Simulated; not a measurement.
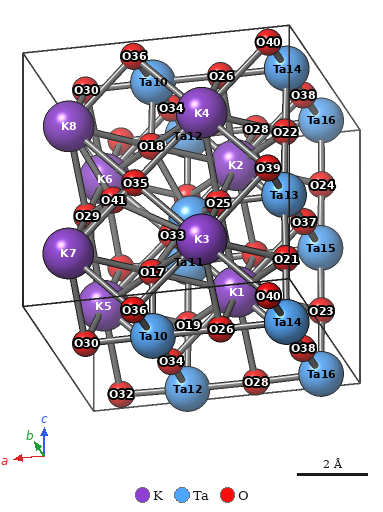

A defect cell of composition K$_{8}$Ta$_{8}$O$_{25}$ (cell charge +1), before the relaxation. Style: ball-and-stick. Shown: the cell of the calculation (origin shifted), from a free direction.

The calculation used an electronic-structure code, DFT, PBEsol, PAW, plane waves.

Input file:
```yaml
crystal:
  lattice:
    - [7.970878, 0.000000, 0.000000]
    - [0.000000, 7.970878, 0.000000]
    - [0.000000, 0.000000, 7.970878]
  atoms:
    - { symbol: K, position: [0.999715, 0.999104, 0.000500] }
    - { symbol: K, position: [0.002725, 0.001954, 0.499655] }
    - { symbol: K, position: [0.998584, 0.500042, 0.000185] }
    - { symbol: K, position: [0.997963, 0.502587, 0.499112] }
    - { symbol: K, position: [0.499829, 0.002551, 0.999424] }
    - { symbol: K, position: [0.495992, 0.999070, 0.500596] }
    - { symbol: K, position: [0.499761, 0.498662, 0.000219] }
    - { symbol: K, position: [0.498522, 0.496914, 0.502414] }
    - { symbol: Ta, position: [0.133465, 0.136109, 0.249037], spin: 0.125 }
    - { symbol: Ta, position: [0.248355, 0.247655, 0.751114] }
    - { symbol: Ta, position: [0.247130, 0.751790, 0.246595] }
    - { symbol: Ta, position: [0.251983, 0.746267, 0.749288] }
    - { symbol: Ta, position: [0.755796, 0.249978, 0.252179] }
    - { symbol: Ta, position: [0.746573, 0.247771, 0.750959] }
    - { symbol: Ta, position: [0.751886, 0.750053, 0.249235] }
    - { symbol: Ta, position: [0.750076, 0.747315, 0.753130] }
    - { symbol: O, position: [0.249866, 0.255041, 0.999160], spin: 0.125 }
    - { symbol: O, position: [0.254297, 0.252108, 0.498149], spin: 0.125 }
    - { symbol: O, position: [0.248289, 0.752590, 0.999759] }
    - { symbol: O, position: [0.252341, 0.748399, 0.504829] }
    - { symbol: O, position: [0.749679, 0.249930, 0.000906] }
    - { symbol: O, position: [0.753170, 0.247090, 0.501963] }
    - { symbol: O, position: [0.748837, 0.747580, 0.002111] }
    - { symbol: O, position: [0.748231, 0.747573, 0.499348] }
    - { symbol: O, position: [0.002436, 0.250714, 0.248443], spin: 0.125 }
    - { symbol: O, position: [0.994410, 0.248476, 0.750253] }
    - { symbol: O, position: [0.996453, 0.752746, 0.250885] }
    - { symbol: O, position: [0.994819, 0.748214, 0.747762] }
    - { symbol: O, position: [0.497375, 0.246057, 0.251362], spin: 0.125 }
    - { symbol: O, position: [0.500466, 0.251475, 0.747361] }
    - { symbol: O, position: [0.500735, 0.749497, 0.253399] }
    - { symbol: O, position: [0.499770, 0.751213, 0.753005] }
    - { symbol: O, position: [0.244279, 0.998679, 0.250669], spin: 0.125 }
    - { symbol: O, position: [0.247483, 0.000590, 0.752101] }
    - { symbol: O, position: [0.250152, 0.500590, 0.251147], spin: 0.125 }
    - { symbol: O, position: [0.253919, 0.501823, 0.749666] }
    - { symbol: O, position: [0.747793, 0.998494, 0.250101] }
    - { symbol: O, position: [0.751997, 0.999073, 0.749871] }
    - { symbol: O, position: [0.749950, 0.500433, 0.254614] }
    - { symbol: O, position: [0.748647, 0.497428, 0.752026] }
    - { symbol: O, position: [0.365369, 0.368739, 0.250568], spin: 0.125 }
  symmetry: { detect: false }
kpoints:
  mp_grid: { grid: [1, 1, 1], shift: [0.25, 0.25, 0.25] }
hamiltonian:
  xc: pbesol
total_charge: 1
magnetization:
  spin_polarized: true
scf:
  occupations: { method: fermi_dirac, width: 0.01 }
relax:
  f_tol: 0.03
  max_steps: 80
  escape_saddle: false
  adjacent_minimum: "off"
output:
  forces: true
  eigenvalues: true
  populations: true
  charged_corrections: { epsilon: 200 }
```

Run as
```bash
dft run in.yaml --threads 7 --pin off --max-ram 13300MiB --runs-dir r --events-out ev --progress --plain
```

**Predict the outcome.**

Over 19 geometry steps the energy falls by 31.822 eV per cell of the calculation. Largest force component: 46 eV/Å at the start, 0.028 eV/Å at the end. The largest move is that of Ta9, 1.25 Å along [1 1 0]. Largest moves by element: Ta 1.25 Å, O 1.05 Å, K 0.17 Å. The cell doesn't change. Near-neighbour distances that change, for instance: O29–O41 1.436 → 2.539 Å, Ta11–O41 3.196 → 2.145 Å, Ta9–O29 3.030 → 1.989 Å, K8–Ta9 4.563 → 3.564 Å. New near contacts form: Ta11–O41 (3.20 → 2.15 Å), Ta9–O29 (3.03 → 1.99 Å), Ta9–O35 (3.05 → 2.15 Å). Among the angles between lasting bonds that change: O25–Ta9–O33 170.0° → 86.0°, Ta11–O35–O41 139.5° → 69.1°, O17–Ta9–O18 112.4° → 175.0°.

The end point in the same view:

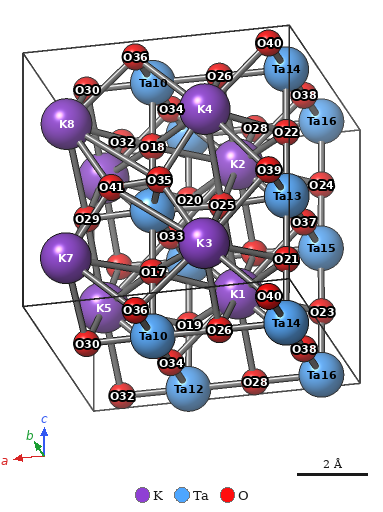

Limits of the set-up: the periodic images lie only 8.0 Å apart, so the values are limited by the cell's size; the cell is charged, on a uniform background, and energies carry no finite-size correction.

Time and hardware: the PBEsol relaxation behind this (41 atoms in its input) took 3.2 min of wall time on 7 threads of Arm Neoverse V2. The host was shared, so the time is rough. The program was a development build.
